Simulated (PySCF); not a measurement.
```xyz
10
charge 0, multiplicity 1
O    -0.6410    0.8079   -0.9960
B    -0.5828   -0.1015   -0.0421
O    -1.6946   -0.5267    0.5662
C     0.7095   -0.7272    0.5730
S     2.3303   -0.2541   -0.1403
H    -1.5556    0.9154   -1.2585
H    -2.4411    0.0548    0.5761
H     0.7440   -0.5057    1.6618
H     0.7857   -1.8222    0.6291
H     2.0063   -0.9640   -1.1442
```

Geometry: a frame of a GFN2-xTB molecular-dynamics simulation, not a minimum.

Describe the molecule in this file.

The molecule is CH₅BO₂S. Its SMILES string is `OB(O)CS`. It has no ring. Among its groups: thiol. Coordination: 2 O bent; 1 B trigonal planar; 1 C tetrahedral; 1 S bent.

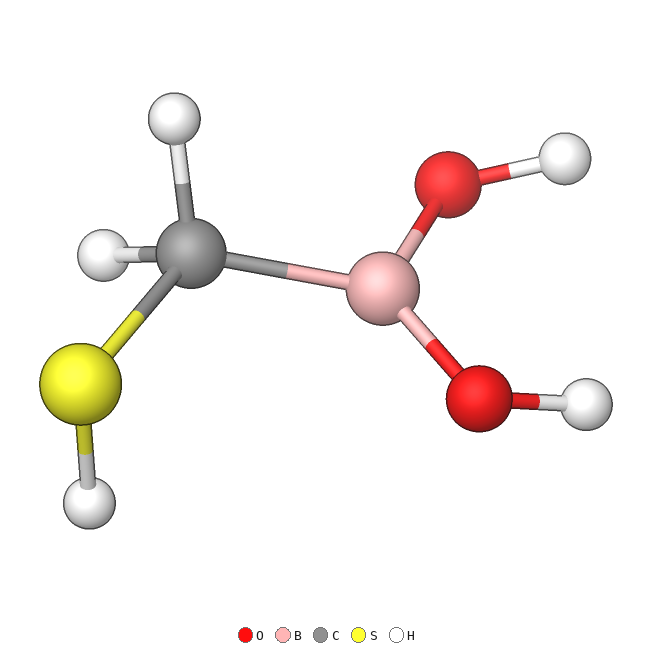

Time and hardware: the PBE0/pcSseg-1 NMR shielding run behind this (10 atoms in its input) took 22 s (wall time) on one thread (processor not recorded).
